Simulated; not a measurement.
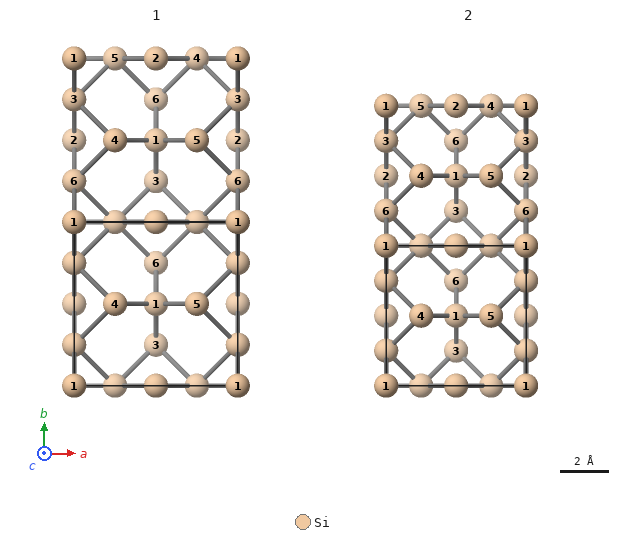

Two geometries of crystalline Si (a generated structure, set up in I4_1/amd) (coarse preliminary run), drawn at one scale. One is the start of a relaxation, the other its converged end. A ball-and-stick model of the conventional cell (2 times the calculation's cell), repeated 1 × 2 × 1 with one cell outlined, seen along the c axis. Lengths and directions refer to the drawn axes.

These are results of an electronic-structure code, DFT PBE, scalar-relativistic, plane waves, PAW, not measurements. Settings: plane-wave cutoff 420 eV; k-point mesh 6 × 6 × 6; occupations gaussian; smearing width 0.1 eV; no spin polarisation; cell and atoms relaxed; force threshold 0.04 eV/Å; at most 70 steps.

> Which of the two is the end point?

Structure 1 is the relaxed one. The energy falls by 941 meV per atom in 5 accepted moves (7 points after the start). All forces vanish by symmetry, so only the cell relaxes. The pressure goes from 76.10 to 0.03 GPa. At 2 points the geometry stayed and the basis and grid were re-selected for the new cell (energy shift of 8.2 meV per atom at most each time). No atom moves by more than 0.005 Å relative to the cell. The drawn cell changes as follows: a = b 5.888 → 6.884 Å (+16.9 %), c 4.077 → 4.355 Å (+6.8 %); the volume changes by +46.0 %. Some distances before and after: Si3–Si6 2.944 → 3.442 Å, Si3–Si4 2.318 → 2.666 Å, Si1–Si3 2.122 → 2.373 Å. Among the angles between lasting bonds that change: Si3–Si2–Si6 87.8° → 93.0°, Si1–Si5–Si3 97.1° → 100.8°, Si1–Si5–Si3 82.9° → 79.2°. The space group stays I4_1/amd (No. 141).

Run time: the PBE cell relaxation behind this (6 atoms in its input) needed 23 s on one thread of Arm Neoverse V2, with a peak memory of 0.35 GiB. Command: `dft run input.yaml --threads 1 --pin off --max-ram 2560MiB --backend cpu --events-out ev --progress --plain --runs-dir out`. The host was shared, so the time is rough. The program was a development build.
